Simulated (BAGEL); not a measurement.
# NSF3 (thiazyl trifluoride): B3LYP/6-31G(d) (density fitting with qzvpp-jkfit, spherical functions)

What is the energy change on altering one bond length of NSF3 (thiazyl trifluoride) at B3LYP/6-31G* (density fitting with qzvpp-jkfit, spherical functions)? 

The calculation is run with BAGEL 1.2.2.

5 further runs of the same task are left out: 3 that didn't finish, 2 set aside as unsound or not needed.

### 1 The molecule

NSF3: 5 atoms, total charge 0, spin state singlet. As SMILES, `N#S(F)(F)F`. Geometry: relaxed at GFN2-xTB.

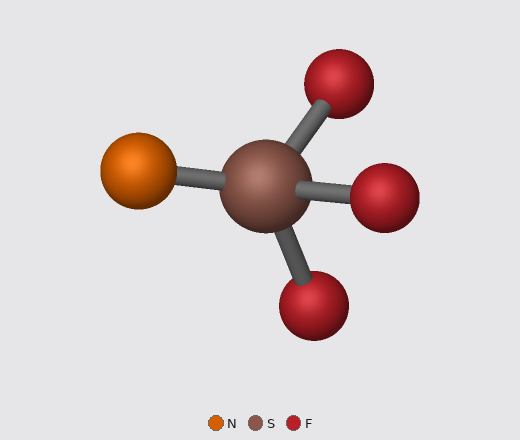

The structure, seen from a chosen angle (nitrogen orange, sulfur brown, fluorine red).

### 2 A single-point energy at B3LYP/6-31G(d) (density fitting with qzvpp-jkfit, spherical functions)

Contents of dft.json:

```json
{ "bagel": [

{
  "title": "molecule",
  "basis": "6-31gs.json",
  "df_basis": "qzvpp-jkfit",
  "angstrom": "true",
  "geometry": [
    { "atom": "N", "xyz": [   -0.358080,   -0.004690,    1.626160 ] },
    { "atom": "S", "xyz": [   -0.053300,   -0.000320,    0.245520 ] },
    { "atom": "F", "xyz": [    1.060160,   -0.972240,   -0.423820 ] },
    { "atom": "F", "xyz": [   -1.148560,   -0.328830,   -0.906480 ] },
    { "atom": "F", "xyz": [    0.499780,    1.306070,   -0.541380 ] }
  ]
},
{
  "title": "ks",
  "xc_func": "b3lyp"
},
{
  "title": "print",
  "file": "orbitals.molden",
  "orbitals": "true"
}

]}
```

The basis set 6-31G* is read from a file made from the Basis Set Exchange's data (not shown).

Started as:

```sh
$ BAGEL_NUM_THREADS=1 BAGEL dft.json > dft.out
```

Log:

```text
* using 1 threads per process

  ===============================================================
  ===============================================================

  *** Geometry ***

  { "atom" : "N", "xyz" : [     -0.676673,     -0.008863,      3.072997 ] },
  { "atom" : "S", "xyz" : [     -0.100722,     -0.000605,      0.463966 ] },
  { "atom" : "F", "xyz" : [      2.003412,     -1.837267,     -0.800904 ] },
  { "atom" : "F", "xyz" : [     -2.170464,     -0.621399,     -1.712999 ] },
  { "atom" : "F", "xyz" : [      0.944447,      2.468115,     -1.023060 ] },

  Number of auxiliary basis functions:      436

  Since a DF basis is specified, we compute 2- and 3-index integrals:
    o Being stored without compression. Storage requirement is 0.019 GB

  Number of basis functions:       74
  Number of electrons      :       50

    * METHOD: MOLECULE                             0.14

  *** Kohn-Sham DFT ***

    * Removing 8674 points whose weight is below 1.00e-10
    * Grid points: 65856

  === Nuclear Repulsion ===
   274.9294779459

       - DIIS with orbital gradients will be used.

  === KS iteration (b3lyp / 6-31gs.json) ===
      0       -714.11982601          0.14990709           0.20
      1       -711.84988836          0.21789270           0.23
      2       -727.23704242          0.15450309           0.20
      3       -745.72872248          0.11961686           0.21
      4       -751.92699591          0.03146139           0.26
      5       -752.14262144          0.01946941           0.19
      6       -752.26681350          0.00802443           0.19
      7       -752.29375616          0.00335148           0.20
      8       -752.29666057          0.00153991           0.22
      9       -752.29772937          0.00003855           0.19
     10       -752.29772998          0.00001168           0.19
     11       -752.29772999          0.00001158           0.22
     12       -752.29773005          0.00000141           0.20
     13       -752.29773005          0.00000024           0.19
     14       -752.29773005          0.00000020           0.20
     15       -752.29773005          0.00000002           0.22
     16       -752.29773005          0.00000001           0.18
    * SCF iteration converged.

    * Permanent dipole moment:
           (   -0.113226,    -0.002648,     0.503311) a.u.

    * METHOD: KS                                   3.75

    * METHOD: PRINT                                0.01

  ===============================================================
```

Wall time 4.2 s (1 thread of AMD EPYC 9R45 (Zen 5), shared host); peak memory 0.27 GiB.

### 3 The distorted shape, same level

Contents of input.json:

```json
{ "bagel" : [

{
  "title" : "molecule",
  "basis" : "6-31gs.json",
  "df_basis" : "qzvpp-jkfit",
  "angstrom" : true,
  "geometry" : [
    { "atom" : "N", "xyz" : [      -1.021777,      -1.572361,       2.570442 ] },
    { "atom" : "S", "xyz" : [      -0.716997,      -1.567991,       1.189802 ] },
    { "atom" : "F", "xyz" : [       0.396463,      -2.539911,       0.520462 ] },
    { "atom" : "F", "xyz" : [      -1.812257,      -1.896501,       0.037802 ] },
    { "atom" : "F", "xyz" : [       0.499780,       1.306070,      -0.541380 ] }
  ]
},

{
  "title" : "ks",
  "xc_func" : "b3lyp"
},

{
  "title" : "print",
  "file" : "orbitals.molden",
  "orbitals" : true
}

]}
```

The basis set 6-31G* is read from a file made from the Basis Set Exchange's data (not shown).

Started as:

```sh
$ BAGEL_NUM_THREADS=1 BAGEL input.json > input.out
```

Log:

```text
* using 1 threads per process

  ===============================================================
  ===============================================================

  *** Geometry ***

  { "atom" : "N", "xyz" : [     -1.930879,     -2.971332,      4.857431 ] },
  { "atom" : "S", "xyz" : [     -1.354928,     -2.963074,      2.248400 ] },
  { "atom" : "F", "xyz" : [      0.749206,     -4.799736,      0.983531 ] },
  { "atom" : "F", "xyz" : [     -3.424669,     -3.583867,      0.071435 ] },
  { "atom" : "F", "xyz" : [      0.944447,      2.468115,     -1.023060 ] },

  Number of auxiliary basis functions:      436

  Since a DF basis is specified, we compute 2- and 3-index integrals:
    o Being stored without compression. Storage requirement is 0.019 GB

  Number of basis functions:       74
  Number of electrons      :       50

    * METHOD: MOLECULE                             0.13

  *** Kohn-Sham DFT ***

    * Removing 7054 points whose weight is below 1.00e-10
    * Grid points: 67476

  === Nuclear Repulsion ===
   229.2362654875

       - DIIS with orbital gradients will be used.

  === KS iteration (b3lyp / 6-31gs.json) ===
      0       -686.64435957          0.14675278           0.21
      1       -569.32152258          0.16118287           0.20
      2       -681.33055005          0.19006641           0.20
      3       -718.42594477          0.10061467           0.20
      4       -742.19159875          0.11702082           0.21
      5       -739.29365663          0.03961346           0.19
      6       -711.82456900          0.08167091           0.20
      7       -749.74455168          0.05719630           0.22
      8       -750.68076817          0.04389527           0.22
      9       -750.96492115          0.03865771           0.23
[... 32 lines of this table left out ...]
     42       -752.11777620          0.00000001           0.20
     43       -752.11777620          0.00000001           0.20
     44       -752.11777620          0.00000003           0.20
     45       -752.11777620          0.00000001           0.20
    * SCF iteration converged.

    * Permanent dipole moment:
           (    0.514124,     1.396957,    -0.496755) a.u.

    * METHOD: KS                                   9.59

    * METHOD: PRINT                                0.01

  ===============================================================
```

Run time: 10 s. Hardware: 1 thread of AMD EPYC 9R45 (Zen 5), shared host; peak memory 0.27 GiB.

### 4 Outcome

Level: B3LYP/6-31G* (density fitting with qzvpp-jkfit, spherical functions).

| quantity | value |
| --- | --- |
| first shape: total energy | -752.29773 Eh |
| first shape: dipole moment | 1.31 D |
| first shape: HOMO energy | -9.56 eV |
| first shape: LUMO energy | -2.57 eV |
| first shape: HOMO–LUMO gap | 6.99 eV |
| distorted shape: total energy | -752.11778 Eh |
| distorted shape: dipole moment | 3.99 D |
| distorted shape: HOMO energy | -8.45 eV |
| distorted shape: LUMO energy | -7.32 eV |
| distorted shape: HOMO–LUMO gap | 1.13 eV |
| energy change with the S2–F5 bond stretched from 1.622 to 3.569 Å | 4.897 eV |

**Reading.** One bond (distorted shape) is far stretched, which a spin-restricted single reference describes badly; a broken-symmetry solution may lie lower. With the S2–F5 bond stretched from 1.622 to 3.569 Å the energy rises by 4.90 eV (472 kJ/mol). The first shape isn't relaxed at this level, so the change isn't measured from a minimum. A restricted reference can't describe the breaking bond well at this length.
